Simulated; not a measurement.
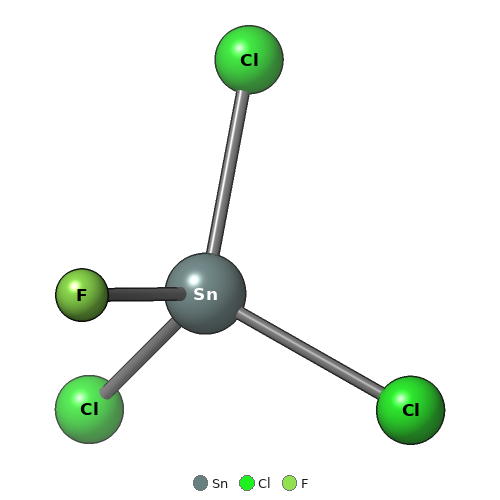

Distant atoms are faded towards the background colour. The geometry was computed by an optimisation with PBE0-D4/def2-TZVP.

List the symmetry elements and name the point group.

It has 1 C3 axis and 3 mirror planes, so the point group is C3v. The group has 6 operations. The geometry is achiral, and symmetry allows a dipole moment.

The PBE0-D4/def2-TZVP relaxation behind this (5 atoms in its input) took 19 s of wall time on 8 threads of Intel Xeon at 2.5 GHz. The host was shared, and the program was a development build.
